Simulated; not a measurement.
## Molecular dynamics of SiH$_{4}$SCl$_{2}$ (part 1 of 3)

SiH$_{4}$SCl$_{2}$, computed with RKS BHLYP-D4/def2-SVP.

It belongs to a series of runs on one base structure; here: dynamics from the highest image of the converged band. Figures and captions count atoms from 1; the log counts them from 0 in places.

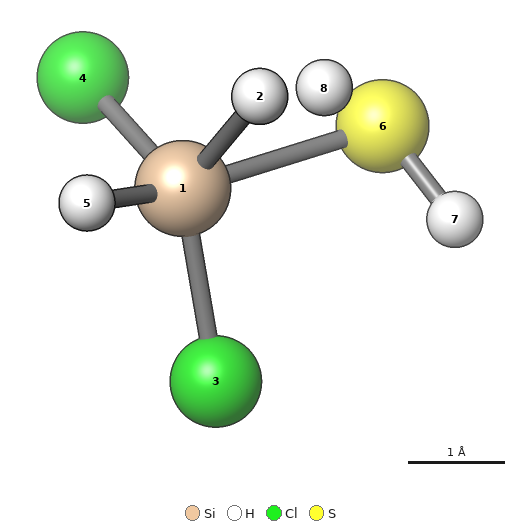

**Figure 1.** The structure as given in the input (ball-and-stick view, seen at a tilt; atoms are numbered from 1 in the order of the input). Bond lengths as drawn: Cl–Si 2.06 to 2.07 Å, H–S 1.34 Å, H–Si 1.48 to 1.70 Å and S–Si 2.44 Å.

### Results in brief

| quantity | value |
| --- | --- |
| outcome | finished |
| mean temperature over the second half | 2561 K |
| trajectory | 200 steps, 100 fs |
| ensemble | nve |
| temperature in the input | 100.0 K |
| time step | 0.5 fs |
| potential energy (last step) | −43811.6503 eV |
| mean-field energy (last step) | −43811.4012 eV |
| largest force (length of the vector) (last step) | 3.508 eV/Å |
| hardware | 2 threads of Arm Neoverse V1, 24 GiB of memory available, shared host |
| wall time | 7 min (CPU time 13 min) |
| peak memory | 0.2 GiB |

So short a trajectory is not equilibrated.

### The input
```yaml
crystal:
  periodic: [false, false, false]
  atoms:
    - { symbol: Si, position_ang: [0.287151, 0.170404, 0.015742] }
    - { symbol: H, position_ang: [-0.29276, 0.133969, 1.615677] }
    - { symbol: Cl, position_ang: [2.158774, -0.475566, -0.602912] }
    - { symbol: Cl, position_ang: [-0.900875, 1.347581, -1.183533] }
    - { symbol: H, position_ang: [-0.409889, -1.125844, -0.087371] }
    - { symbol: S, position_ang: [1.202302, 2.17244, 1.059019] }
    - { symbol: H, position_ang: [2.273732, 1.580123, 1.61144] }
    - { symbol: H, position_ang: [0.181966, 0.992491, 1.690538] }
basis:
  gaussian: { orbitals: def2-SVP }
hamiltonian:
  xc: { name: BHLYP }
  dispersion: d4
md:
  timestep: 0.5
  n_steps: 200
  ensemble: nve
  temperature: 100.0
  initial_velocities: maxwell_boltzmann
  seed: 10041
```

Command:
```bash
dft run input.yaml --threads 2 --pin off --max-ram 3072MiB --backend cpu --events-out ev --progress --plain --runs-dir out
```

### Log
```
Engine: dft, aarch64-unknown-linux-gnu
Functional definition: BHLYP
  parameter a = 0.5
  exchange = (1 - a)*b88_x + a*exact_x
  correlation = lyp_c
914 factors; integrals over basis functions are off by at most 3.6e-4 eV
mean field evaluation 1: about -43808.7003 eV, gradient 1.7e1 eV
mean field evaluation 2: about -43808.8955 eV, gradient 1.5e1 eV
mean field evaluation 4: about -43809.5422 eV, gradient 4.2e-1 eV
mean field evaluation 8: about -43809.5425 eV, gradient 2.0e-2 eV
mean field -43809.54252133 eV, -1609.9709924845 hartree, gradient 2.8e-5 eV, S^2 0.000000; 0 other end points of the search recorded, 0 dependent functions left out
the calculation of the forces begins
reference -43809.54268434 eV, -1609.9709984749 hartree; 34, 34 occupied and 58, 58 virtual orbitals, 914 factors
md step     0: t =     0.00 fs  T =   100.0 K  F+E_penalty+E_count = -43809.90461749 eV  E_kin = 0.077556 eV  conserved = -43809.82706149 eV  (25 SCF iters)
these checks for a lower state are left out or cut short: starts, cluster_reference, orbital_swaps, neighbouring_geometries, increment
914 factors; integrals over basis functions are off by at most 3.6e-4 eV
mean field evaluation 16: about -43809.5405 eV, gradient 4.8e-1 eV
mean field -43809.54186072 eV, -1609.9709682074 hartree, gradient 7.6e-5 eV, S^2 0.000000; 0 other end points of the search recorded, 0 dependent functions left out
the calculation of the forces begins
reference -43809.54202374 eV, -1609.9709741984 hartree; 34, 34 occupied and 58, 58 virtual orbitals, 914 factors
md step     1: t =     0.50 fs  T =    99.3 K  F+E_penalty+E_count = -43809.90404675 eV  E_kin = 0.076998 eV  conserved = -43809.82704852 eV  (26 SCF iters)
[... from here on the SCF iterations and repeated set-up lines of each step are left out, up to the last step ...]
md step     2: t =     1.00 fs  T =    97.3 K  F+E_penalty+E_count = -43809.90251157 eV  E_kin = 0.075492 eV  conserved = -43809.82701941 eV  (24 SCF iters)
md step     3: t =     1.50 fs  T =    94.8 K  F+E_penalty+E_count = -43809.90046514 eV  E_kin = 0.073485 eV  conserved = -43809.82697989 eV  (24 SCF iters)
md step     4: t =     2.00 fs  T =    92.3 K  F+E_penalty+E_count = -43809.89852442 eV  E_kin = 0.071587 eV  conserved = -43809.82693774 eV  (24 SCF iters)
md step     5: t =     2.50 fs  T =    90.8 K  F+E_penalty+E_count = -43809.89735331 eV  E_kin = 0.070454 eV  conserved = -43809.82689931 eV  (24 SCF iters)
md step     6: t =     3.00 fs  T =    91.1 K  F+E_penalty+E_count = -43809.89756075 eV  E_kin = 0.070692 eV  conserved = -43809.82686890 eV  (24 SCF iters)
md step     7: t =     3.50 fs  T =    93.8 K  F+E_penalty+E_count = -43809.89963192 eV  E_kin = 0.072784 eV  conserved = -43809.82684791 eV  (24 SCF iters)
md step     8: t =     4.00 fs  T =    99.4 K  F+E_penalty+E_count = -43809.90390706 eV  E_kin = 0.077073 eV  conserved = -43809.82683434 eV  (24 SCF iters)
md step     9: t =     4.50 fs  T =   108.0 K  F+E_penalty+E_count = -43809.91061462 eV  E_kin = 0.083792 eV  conserved = -43809.82682300 eV  (25 SCF iters)
md step    10: t =     5.00 fs  T =   120.1 K  F+E_penalty+E_count = -43809.91995632 eV  E_kin = 0.093150 eV  conserved = -43809.82680618 eV  (25 SCF iters)
md step    11: t =     5.50 fs  T =   136.0 K  F+E_penalty+E_count = -43809.93223302 eV  E_kin = 0.105458 eV  conserved = -43809.82677534 eV  (25 SCF iters)
md step    12: t =     6.00 fs  T =   156.4 K  F+E_penalty+E_count = -43809.94798662 eV  E_kin = 0.121263 eV  conserved = -43809.82672322 eV  (25 SCF iters)
md step    13: t =     6.50 fs  T =   182.4 K  F+E_penalty+E_count = -43809.96812102 eV  E_kin = 0.141473 eV  conserved = -43809.82664836 eV  (25 SCF iters)
md step    14: t =     7.00 fs  T =   215.8 K  F+E_penalty+E_count = -43809.99394237 eV  E_kin = 0.167384 eV  conserved = -43809.82655822 eV  (25 SCF iters)
md step    15: t =     7.50 fs  T =   258.6 K  F+E_penalty+E_count = -43810.02705502 eV  E_kin = 0.200579 eV  conserved = -43809.82647643 eV  (24 SCF iters)
md step    16: t =     8.00 fs  T =   312.8 K  F+E_penalty+E_count = -43810.06903080 eV  E_kin = 0.242584 eV  conserved = -43809.82644672 eV  (24 SCF iters)
md step    17: t =     8.50 fs  T =   379.4 K  F+E_penalty+E_count = -43810.12079215 eV  E_kin = 0.294260 eV  conserved = -43809.82653208 eV  (24 SCF iters, 3 dispersion substeps)
md step    18: t =     9.00 fs  T =   457.6 K  F+E_penalty+E_count = -43810.18171519 eV  E_kin = 0.354907 eV  conserved = -43809.82680835 eV  (24 SCF iters, 3 dispersion substeps)
md step    19: t =     9.50 fs  T =   543.2 K  F+E_penalty+E_count = -43810.24859938 eV  E_kin = 0.421267 eV  conserved = -43809.82733242 eV  (24 SCF iters, 3 dispersion substeps)
md step    20: t =    10.00 fs  T =   627.8 K  F+E_penalty+E_count = -43810.31495423 eV  E_kin = 0.486868 eV  conserved = -43809.82808619 eV  (24 SCF iters, 3 dispersion substeps)
md step    21: t =    10.50 fs  T =   699.5 K  F+E_penalty+E_count = -43810.37143499 eV  E_kin = 0.542535 eV  conserved = -43809.82889999 eV  (24 SCF iters, 3 dispersion substeps)
md step    22: t =    11.00 fs  T =   746.6 K  F+E_penalty+E_count = -43810.40847776 eV  E_kin = 0.579066 eV  conserved = -43809.82941225 eV  (24 SCF iters, 3 dispersion substeps)
md step    23: t =    11.50 fs  T =   763.8 K  F+E_penalty+E_count = -43810.42154064 eV  E_kin = 0.592359 eV  conserved = -43809.82918169 eV  (24 SCF iters, 3 dispersion substeps)
md step    24: t =    12.00 fs  T =   759.6 K  F+E_penalty+E_count = -43810.41712139 eV  E_kin = 0.589094 eV  conserved = -43809.82802715 eV  (24 SCF iters, 3 dispersion substeps)
md step    25: t =    12.50 fs  T =   758.5 K  F+E_penalty+E_count = -43810.41464939 eV  E_kin = 0.588242 eV  conserved = -43809.82640758 eV  (23 SCF iters, 3 dispersion substeps)
md step    26: t =    13.00 fs  T =   791.5 K  F+E_penalty+E_count = -43810.43921427 eV  E_kin = 0.613870 eV  conserved = -43809.82534462 eV  (23 SCF iters, 3 dispersion substeps)
md step    27: t =    13.50 fs  T =   878.4 K  F+E_penalty+E_count = -43810.50684858 eV  E_kin = 0.681214 eV  conserved = -43809.82563485 eV  (23 SCF iters, 3 dispersion substeps)
md step    28: t =    14.00 fs  T =  1013.9 K  F+E_penalty+E_count = -43810.61343181 eV  E_kin = 0.786336 eV  conserved = -43809.82709582 eV  (24 SCF iters, 3 dispersion substeps)
md step    29: t =    14.50 fs  T =  1171.5 K  F+E_penalty+E_count = -43810.73733537 eV  E_kin = 0.908547 eV  conserved = -43809.82878847 eV  (24 SCF iters, 3 dispersion substeps)
md step    30: t =    15.00 fs  T =  1318.9 K  F+E_penalty+E_count = -43810.85279828 eV  E_kin = 1.022904 eV  conserved = -43809.82989381 eV  (24 SCF iters, 3 dispersion substeps)
md step    31: t =    15.50 fs  T =  1433.6 K  F+E_penalty+E_count = -43810.94206509 eV  E_kin = 1.111865 eV  conserved = -43809.83020020 eV  (24 SCF iters, 3 dispersion substeps)
md step    32: t =    16.00 fs  T =  1507.5 K  F+E_penalty+E_count = -43810.99911721 eV  E_kin = 1.169180 eV  conserved = -43809.82993681 eV  (24 SCF iters, 3 dispersion substeps)
md step    33: t =    16.50 fs  T =  1543.9 K  F+E_penalty+E_count = -43811.02680767 eV  E_kin = 1.197388 eV  conserved = -43809.82941976 eV  (24 SCF iters, 3 dispersion substeps)
md step    34: t =    17.00 fs  T =  1551.8 K  F+E_penalty+E_count = -43811.03233183 eV  E_kin = 1.203475 eV  conserved = -43809.82885639 eV  (24 SCF iters, 3 dispersion substeps)
md step    35: t =    17.50 fs  T =  1541.7 K  F+E_penalty+E_count = -43811.02401912 eV  E_kin = 1.195685 eV  conserved = -43809.82833393 eV  (24 SCF iters, 3 dispersion substeps)
md step    36: t =    18.00 fs  T =  1524.0 K  F+E_penalty+E_count = -43811.00985331 eV  E_kin = 1.181981 eV  conserved = -43809.82787191 eV  (24 SCF iters, 3 dispersion substeps)
md step    37: t =    18.50 fs  T =  1508.0 K  F+E_penalty+E_count = -43810.99703138 eV  E_kin = 1.169562 eV  conserved = -43809.82746969 eV  (24 SCF iters, 3 dispersion substeps)
md step    38: t =    19.00 fs  T =  1501.8 K  F+E_penalty+E_count = -43810.99186522 eV  E_kin = 1.164734 eV  conserved = -43809.82713127 eV  (24 SCF iters, 3 dispersion substeps)
md step    39: t =    19.50 fs  T =  1512.2 K  F+E_penalty+E_count = -43810.99964779 eV  E_kin = 1.172773 eV  conserved = -43809.82687449 eV  (24 SCF iters, 3 dispersion substeps)
md step    40: t =    20.00 fs  T =  1544.2 K  F+E_penalty+E_count = -43811.02435126 eV  E_kin = 1.197626 eV  conserved = -43809.82672479 eV  (24 SCF iters, 3 dispersion substeps)
md step    41: t =    20.50 fs  T =  1600.7 K  F+E_penalty+E_count = -43811.06818505 eV  E_kin = 1.241470 eV  conserved = -43809.82671530 eV  (25 SCF iters, 3 dispersion substeps)
md step    42: t =    21.00 fs  T =  1681.6 K  F+E_penalty+E_count = -43811.13107622 eV  E_kin = 1.304199 eV  conserved = -43809.82687714 eV  (24 SCF iters, 3 dispersion substeps)
md step    43: t =    21.50 fs  T =  1783.2 K  F+E_penalty+E_count = -43811.21019722 eV  E_kin = 1.382969 eV  conserved = -43809.82722871 eV  (24 SCF iters, 3 dispersion substeps)
md step    44: t =    22.00 fs  T =  1897.9 K  F+E_penalty+E_count = -43811.29969154 eV  E_kin = 1.471925 eV  conserved = -43809.82776675 eV  (24 SCF iters, 3 dispersion substeps)
md step    45: t =    22.50 fs  T =  2014.5 K  F+E_penalty+E_count = -43811.39079561 eV  E_kin = 1.562356 eV  conserved = -43809.82843955 eV  (24 SCF iters, 3 dispersion substeps)
md step    46: t =    23.00 fs  T =  2119.2 K  F+E_penalty+E_count = -43811.47271506 eV  E_kin = 1.643593 eV  conserved = -43809.82912234 eV  (24 SCF iters, 3 dispersion substeps)
md step    47: t =    23.50 fs  T =  2198.5 K  F+E_penalty+E_count = -43811.53462996 eV  E_kin = 1.705039 eV  conserved = -43809.82959127 eV  (24 SCF iters, 3 dispersion substeps)
md step    48: t =    24.00 fs  T =  2242.8 K  F+E_penalty+E_count = -43811.56902974 eV  E_kin = 1.739453 eV  conserved = -43809.82957664 eV  (24 SCF iters, 3 dispersion substeps)
md step    49: t =    24.50 fs  T =  2252.3 K  F+E_penalty+E_count = -43811.57568810 eV  E_kin = 1.746798 eV  conserved = -43809.82889030 eV  (24 SCF iters, 3 dispersion substeps)
md step    50: t =    25.00 fs  T =  2239.1 K  F+E_penalty+E_count = -43811.56420849 eV  E_kin = 1.736551 eV  conserved = -43809.82765732 eV  (24 SCF iters, 3 dispersion substeps)
md step    51: t =    25.50 fs  T =  2224.9 K  F+E_penalty+E_count = -43811.55196183 eV  E_kin = 1.725520 eV  conserved = -43809.82644149 eV  (24 SCF iters, 3 dispersion substeps)
md step    52: t =    26.00 fs  T =  2230.8 K  F+E_penalty+E_count = -43811.55604961 eV  E_kin = 1.730092 eV  conserved = -43809.82595742 eV  (23 SCF iters, 3 dispersion substeps)
md step    53: t =    26.50 fs  T =  2265.2 K  F+E_penalty+E_count = -43811.58331624 eV  E_kin = 1.756803 eV  conserved = -43809.82651308 eV  (24 SCF iters, 3 dispersion substeps)
md step    54: t =    27.00 fs  T =  2318.8 K  F+E_penalty+E_count = -43811.62611082 eV  E_kin = 1.798395 eV  conserved = -43809.82771625 eV  (24 SCF iters, 3 dispersion substeps)
md step    55: t =    27.50 fs  T =  2371.0 K  F+E_penalty+E_count = -43811.66767290 eV  E_kin = 1.838852 eV  conserved = -43809.82882129 eV  (29 SCF iters, 3 dispersion substeps)
md step    56: t =    28.00 fs  T =  2402.4 K  F+E_penalty+E_count = -43811.69252245 eV  E_kin = 1.863213 eV  conserved = -43809.82930897 eV  (29 SCF iters, 3 dispersion substeps)
md step    57: t =    28.50 fs  T =  2404.5 K  F+E_penalty+E_count = -43811.69393071 eV  E_kin = 1.864799 eV  conserved = -43809.82913170 eV  (30 SCF iters, 3 dispersion substeps)
md step    58: t =    29.00 fs  T =  2380.6 K  F+E_penalty+E_count = -43811.67482501 eV  E_kin = 1.846262 eV  conserved = -43809.82856307 eV  (30 SCF iters, 3 dispersion substeps)
md step    59: t =    29.50 fs  T =  2341.6 K  F+E_penalty+E_count = -43811.64398258 eV  E_kin = 1.816051 eV  conserved = -43809.82793135 eV  (29 SCF iters, 3 dispersion substeps)
md step    60: t =    30.00 fs  T =  2300.0 K  F+E_penalty+E_count = -43811.61124314 eV  E_kin = 1.783795 eV  conserved = -43809.82744857 eV  (31 SCF iters, 3 dispersion substeps)
md step    61: t =    30.50 fs  T =  2265.6 K  F+E_penalty+E_count = -43811.58428719 eV  E_kin = 1.757113 eV  conserved = -43809.82717439 eV  (26 SCF iters, 3 dispersion substeps)
md step    62: t =    31.00 fs  T =  2244.3 K  F+E_penalty+E_count = -43811.56763191 eV  E_kin = 1.740569 eV  conserved = -43809.82706324 eV  (29 SCF iters, 3 dispersion substeps)
md step    63: t =    31.50 fs  T =  2238.6 K  F+E_penalty+E_count = -43811.56322143 eV  E_kin = 1.736187 eV  conserved = -43809.82703469 eV  (29 SCF iters, 3 dispersion substeps)
md step    64: t =    32.00 fs  T =  2249.4 K  F+E_penalty+E_count = -43811.57157489 eV  E_kin = 1.744544 eV  conserved = -43809.82703102 eV  (29 SCF iters, 3 dispersion substeps)
md step    65: t =    32.50 fs  T =  2276.6 K  F+E_penalty+E_count = -43811.59265690 eV  E_kin = 1.765619 eV  conserved = -43809.82703800 eV  (29 SCF iters, 3 dispersion substeps)
md step    66: t =    33.00 fs  T =  2319.7 K  F+E_penalty+E_count = -43811.62612483 eV  E_kin = 1.799045 eV  conserved = -43809.82707941 eV  (30 SCF iters, 3 dispersion substeps)
md step    67: t =    33.50 fs  T =  2377.4 K  F+E_penalty+E_count = -43811.67100766 eV  E_kin = 1.843809 eV  conserved = -43809.82719863 eV  (29 SCF iters, 3 dispersion substeps)
md step    68: t =    34.00 fs  T =  2446.8 K  F+E_penalty+E_count = -43811.72507639 eV  E_kin = 1.897635 eV  conserved = -43809.82744157 eV  (29 SCF iters, 3 dispersion substeps)
md step    69: t =    34.50 fs  T =  2522.5 K  F+E_penalty+E_count = -43811.78419567 eV  E_kin = 1.956360 eV  conserved = -43809.82783593 eV  (29 SCF iters, 3 dispersion substeps)
md step    70: t =    35.00 fs  T =  2596.3 K  F+E_penalty+E_count = -43811.84196139 eV  E_kin = 2.013591 eV  conserved = -43809.82837015 eV  (29 SCF iters, 3 dispersion substeps)
md step    71: t =    35.50 fs  T =  2657.5 K  F+E_penalty+E_count = -43811.88997679 eV  E_kin = 2.061015 eV  conserved = -43809.82896165 eV  (29 SCF iters, 3 dispersion substeps)
md step    72: t =    36.00 fs  T =  2694.6 K  F+E_penalty+E_count = -43811.91922931 eV  E_kin = 2.089803 eV  conserved = -43809.82942589 eV  (29 SCF iters, 3 dispersion substeps)
md step    73: t =    36.50 fs  T =  2699.3 K  F+E_penalty+E_count = -43811.92295994 eV  E_kin = 2.093475 eV  conserved = -43809.82948504 eV  (29 SCF iters, 3 dispersion substeps)
md step    74: t =    37.00 fs  T =  2671.5 K  F+E_penalty+E_count = -43811.90077603 eV  E_kin = 2.071897 eV  conserved = -43809.82887880 eV  (29 SCF iters, 3 dispersion substeps)
md step    75: t =    37.50 fs  T =  2623.4 K  F+E_penalty+E_count = -43811.86222671 eV  E_kin = 2.034617 eV  conserved = -43809.82761012 eV  (29 SCF iters, 3 dispersion substeps)
md step    76: t =    38.00 fs  T =  2579.0 K  F+E_penalty+E_count = -43811.82632910 eV  E_kin = 2.000163 eV  conserved = -43809.82616633 eV  (29 SCF iters, 3 dispersion substeps)
md step    77: t =    38.50 fs  T =  2564.4 K  F+E_penalty+E_count = -43811.81419426 eV  E_kin = 1.988813 eV  conserved = -43809.82538149 eV  (29 SCF iters, 3 dispersion substeps)
md step    78: t =    39.00 fs  T =  2593.3 K  F+E_penalty+E_count = -43811.83708318 eV  E_kin = 2.011253 eV  conserved = -43809.82583003 eV  (29 SCF iters, 3 dispersion substeps)
md step    79: t =    39.50 fs  T =  2657.5 K  F+E_penalty+E_count = -43811.88837063 eV  E_kin = 2.061072 eV  conserved = -43809.82729857 eV  (23 SCF iters, 3 dispersion substeps)
md step    80: t =    40.00 fs  T =  2730.4 K  F+E_penalty+E_count = -43811.94656171 eV  E_kin = 2.117598 eV  conserved = -43809.82896339 eV  (29 SCF iters, 3 dispersion substeps)
md step    81: t =    40.50 fs  T =  2781.1 K  F+E_penalty+E_count = -43811.98699190 eV  E_kin = 2.156939 eV  conserved = -43809.83005296 eV  (29 SCF iters, 3 dispersion substeps)
md step    82: t =    41.00 fs  T =  2788.8 K  F+E_penalty+E_count = -43811.99312375 eV  E_kin = 2.162845 eV  conserved = -43809.83027908 eV  (29 SCF iters, 3 dispersion substeps)
md step    83: t =    41.50 fs  T =  2748.2 K  F+E_penalty+E_count = -43811.96117669 eV  E_kin = 2.131393 eV  conserved = -43809.82978362 eV  (29 SCF iters, 3 dispersion substeps)
md step    84: t =    42.00 fs  T =  2668.4 K  F+E_penalty+E_count = -43811.89840575 eV  E_kin = 2.069520 eV  conserved = -43809.82888619 eV  (29 SCF iters, 3 dispersion substeps)
md step    85: t =    42.50 fs  T =  2566.6 K  F+E_penalty+E_count = -43811.81847094 eV  E_kin = 1.990573 eV  conserved = -43809.82789782 eV  (29 SCF iters, 3 dispersion substeps)
```
